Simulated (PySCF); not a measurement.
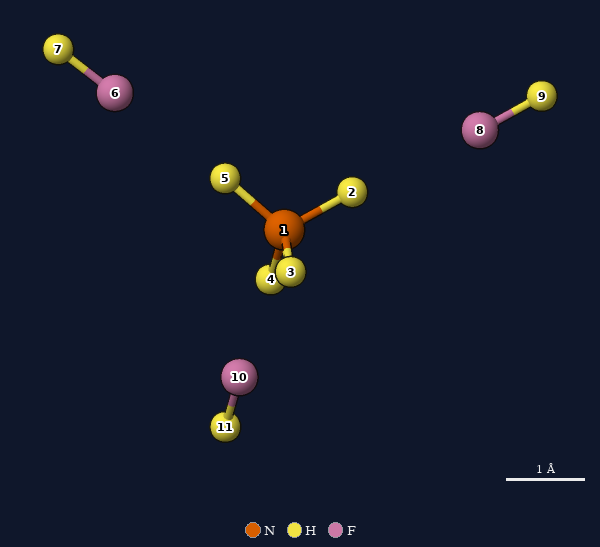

**Figure 1.** The input geometry (ball-and-stick view, seen at a tilt; atoms are numbered from 1 in the order of the input).

Run report: NH7F3 (charge +1), geometry relaxation

- system: NH7F3, charge +1
- method: PBE0-D3(BJ)/def2-SVPD geometry optimisation, gas phase (PySCF 2.14.0)

The input
```
{"job": {"xc": "PBE0", "basis": "def2-SVPD", "d3": "d3bj", "grid": 2, "kind": "geom", "shake": 0.01}, "charge": 1, "multiplicity": 1, "parts": [{"atoms": "0-4", "charge": 1, "multiplicity": 1}, {"atoms": "5-6", "charge": 0, "multiplicity": 1}, {"atoms": "7-8", "charge": 0, "multiplicity": 1}, {"atoms": "9-10", "charge": 0, "multiplicity": 1}]}
N     -0.125536    -0.039582     0.121541
H      0.484247     0.790270     0.161924
H      0.271053    -0.764539    -0.431891
H     -0.992176     0.271238    -0.341586
H     -0.349561    -0.357925     1.058881
F     -0.681767    -1.145448     2.681834
H     -0.856937    -1.545569     3.512474
F      1.732154     2.152910     0.130595
H      2.337402     2.851610     0.163419
F     -2.559575     0.649020    -1.234270
H     -3.349264     0.864256    -1.699633
```

The first line tells a small driver script what to run in PySCF; the rest is the geometry in Å.

Command:
```bash
OMP_NUM_THREADS=1 python <driver script> task.json out
```

Output
```
step   0  E = -357.68650858  max force = 0.032236
step   1  E = -357.68826152  max force = 0.003475
step   2  E = -357.68848491  max force = 0.000666
step   3  E = -357.68859851  max force = 0.000860
step   4  E = -357.68862926  max force = 0.000476
step   5  E = -357.68865603  max force = 0.000379
step   6  E = -357.68866911  max force = 0.000378
optimisation converged
```

Trajectory as extended XYZ (Å, eV, eV/Å), 7 frames, from step=0 to step=6
```
11
Properties=species:S:1:pos:R:3:forces:R:3 step=0 energy=-9733.14566
N    -0.1255   -0.0396    0.1215   -0.8312   1.6577  -0.0229
H     0.4843    0.7903    0.1619    0.2699  -0.2085   0.0336
H     0.2711   -0.7645   -0.4319    0.7018  -0.9484  -0.5765
H    -0.9922    0.2712   -0.3416   -0.1276  -0.1273   0.0270
H    -0.3496   -0.3579    1.0589   -0.0275  -0.3307   0.5546
F    -0.6818   -1.1455    2.6818   -0.1339  -0.3069   0.6297
H    -0.8569   -1.5456    3.5125    0.1431   0.3372  -0.6837
F     1.7322    2.1529    0.1306   -0.0426  -0.0432   0.0004
H     2.3374    2.8516    0.1634   -0.0206  -0.0168   0.0003
F    -2.5596    0.6490   -1.2343   -0.7140   0.1949  -0.4251
H    -3.3493    0.8643   -1.6996    0.7827  -0.2082   0.4627
11
Properties=species:S:1:pos:R:3:forces:R:3 step=1 energy=-9733.19336
N    -0.1356   -0.0336    0.1290    0.0635  -0.1292   0.0666
H     0.5019    0.7722    0.1625    0.0052   0.0822   0.0187
H     0.2931   -0.7692   -0.4365    0.0020  -0.0237  -0.0436
H    -1.0332    0.2340   -0.2926   -0.0923   0.0802  -0.0925
H    -0.2953   -0.4008    1.0775   -0.0257   0.0147   0.0687
F    -0.5837   -1.2006    2.6941    0.0523   0.0708  -0.1628
H    -1.0100   -1.4410    3.4766   -0.0379  -0.0400   0.1045
F     1.7162    2.1288    0.1170   -0.0281  -0.0263  -0.0001
H     2.3094    2.8349    0.1868   -0.0080  -0.0128   0.0006
F    -2.6198    0.5931   -1.1668    0.1787  -0.0649   0.1231
H    -3.2073    0.9503   -1.7817   -0.1096   0.0489  -0.0831
11
Properties=species:S:1:pos:R:3:forces:R:3 step=2 energy=-9733.19944
N    -0.1447   -0.0312    0.1337    0.0097  -0.0253   0.0127
H     0.4937    0.7756    0.1752   -0.0135  -0.0001   0.0083
H     0.2871   -0.7678   -0.4303   -0.0080   0.0119   0.0085
H    -1.0359    0.2457   -0.3029    0.0163   0.0161  -0.0124
H    -0.3179   -0.3947    1.0827   -0.0190   0.0162  -0.0131
F    -0.5906   -1.1866    2.6778   -0.0169   0.0155  -0.0067
H    -0.9972   -1.4423    3.4689    0.0258   0.0008  -0.0201
F     1.7075    2.1216    0.1173   -0.0124  -0.0075   0.0006
H     2.3032    2.8260    0.1867   -0.0147  -0.0202   0.0005
F    -2.5926    0.5954   -1.1658    0.0218   0.0105  -0.0127
H    -3.2060    0.9414   -1.7663    0.0109  -0.0179   0.0343
11
Properties=species:S:1:pos:R:3:forces:R:3 step=3 energy=-9733.20253
N    -0.1521   -0.0249    0.1368   -0.0151   0.0335  -0.0200
H     0.4900    0.7784    0.1923   -0.0015  -0.0294   0.0038
H     0.2844   -0.7643   -0.4195    0.0009   0.0103   0.0248
H    -1.0296    0.2635   -0.3210    0.0409  -0.0165   0.0212
H    -0.3505   -0.3842    1.0823   -0.0072   0.0044  -0.0355
F    -0.6017   -1.1684    2.6605   -0.0269  -0.0088   0.0442
H    -0.9780   -1.4450    3.4599    0.0284   0.0096  -0.0376
F     1.6934    2.1113    0.1176    0.0002   0.0063  -0.0010
H     2.2936    2.8117    0.1874   -0.0089  -0.0125   0.0024
F    -2.5608    0.5997   -1.1678   -0.0406   0.0241  -0.0442
H    -3.2062    0.9298   -1.7440    0.0298  -0.0211   0.0420
11
Properties=species:S:1:pos:R:3:forces:R:3 step=4 energy=-9733.20337
N    -0.1503   -0.0221    0.1361   -0.0137   0.0228  -0.0177
H     0.4958    0.7766    0.2007    0.0059  -0.0165   0.0030
H     0.2893   -0.7644   -0.4131    0.0063  -0.0009   0.0132
H    -1.0191    0.2715   -0.3331    0.0195  -0.0108   0.0095
H    -0.3646   -0.3799    1.0780   -0.0028  -0.0021  -0.0155
F    -0.6087   -1.1603    2.6566   -0.0143  -0.0040   0.0245
H    -0.9681   -1.4483    3.4592    0.0134   0.0019  -0.0122
F     1.6865    2.1081    0.1166    0.0020   0.0074  -0.0028
H     2.2899    2.8053    0.1892   -0.0003  -0.0023   0.0040
F    -2.5514    0.6027   -1.1725   -0.0219   0.0112  -0.0231
H    -3.2115    0.9262   -1.7346    0.0059  -0.0067   0.0170
11
Properties=species:S:1:pos:R:3:forces:R:3 step=5 energy=-9733.20409
N    -0.1455   -0.0220    0.1330   -0.0032  -0.0028  -0.0042
H     0.5064    0.7704    0.2099    0.0081   0.0045   0.0006
H     0.2987   -0.7688   -0.4057    0.0069  -0.0100  -0.0039
H    -1.0028    0.2777   -0.3512   -0.0074   0.0009  -0.0085
H    -0.3806   -0.3776    1.0699   -0.0001  -0.0054   0.0086
F    -0.6191   -1.1507    2.6561    0.0000   0.0054  -0.0052
H    -0.9555   -1.4542    3.4621   -0.0023  -0.0073   0.0161
F     1.6803    2.1085    0.1134   -0.0007   0.0029  -0.0043
H     2.2885    2.8003    0.1939    0.0089   0.0085   0.0057
F    -2.5443    0.6071   -1.1820    0.0093  -0.0040   0.0031
H    -3.2232    0.9237   -1.7240   -0.0195   0.0074  -0.0080
11
Properties=species:S:1:pos:R:3:forces:R:3 step=6 energy=-9733.20445
N    -0.1423   -0.0249    0.1295    0.0041  -0.0123   0.0043
H     0.5125    0.7643    0.2130    0.0042   0.0106  -0.0020
H     0.3049   -0.7746   -0.4026    0.0031  -0.0081  -0.0086
H    -0.9933    0.2776   -0.3637   -0.0128   0.0039  -0.0109
H    -0.3888   -0.3787    1.0641    0.0014  -0.0033   0.0118
F    -0.6269   -1.1447    2.6581    0.0030   0.0074  -0.0126
H    -0.9477   -1.4590    3.4662   -0.0051  -0.0077   0.0186
F     1.6783    2.1121    0.1096   -0.0026  -0.0004  -0.0036
H     2.2902    2.7995    0.1992    0.0081   0.0080   0.0055
F    -2.5411    0.6101   -1.1899    0.0162  -0.0065   0.0077
H    -3.2329    0.9231   -1.7174   -0.0195   0.0083  -0.0102
```

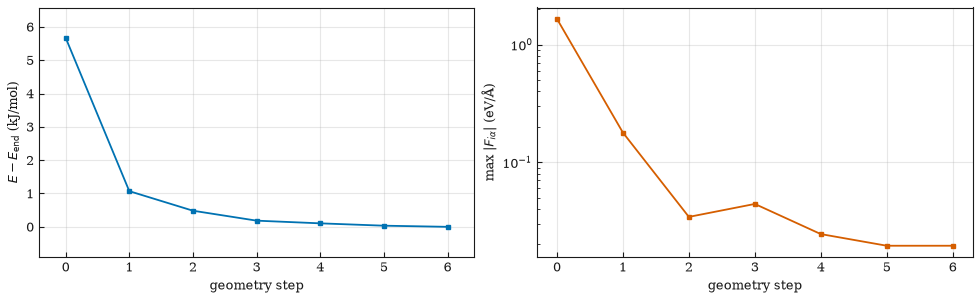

**Figure 2.** Progress of the relaxation, step by step (steps are counted from 0).

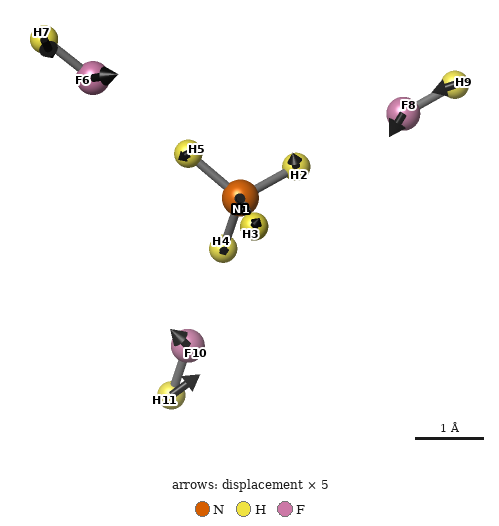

**Figure 3.** The starting structure with the displacements as black arrows, magnified 5 times (ball-and-stick view, seen at a tilt). The two geometries are laid on each other by the best rigid fit. The largest move after the best rigid fit is that of H11, 0.11 Å. Largest moves by element: H 0.11 Å, F 0.09 Å, N 0.03 Å. Among the contacts that change: N1–H3 0.995 → 1.022 Å, F10–H11 0.942 → 0.925 Å, N1–H5 1.015 → 1.029 Å. Among the angles that change: H2–N1–H4 105.8° → 109.9°, H2–N1–H3 111.9° → 109.0°. The energy falls by 5.67 kJ/mol in 6 geometry steps. Largest force component: 1.7 eV/Å at the start, 0.019 eV/Å at the end. (Atoms are counted from 1 in the order of the input.)

Key numbers

- outcome: converged
- total energy: −357.688669 hartree
- point group: C1
- hardware: 1 CPU thread, shared host
- wall time: 39 s
- peak memory: 0.69 GiB

Hardware used: one thread of Arm Neoverse V1. The machine was shared with other jobs.
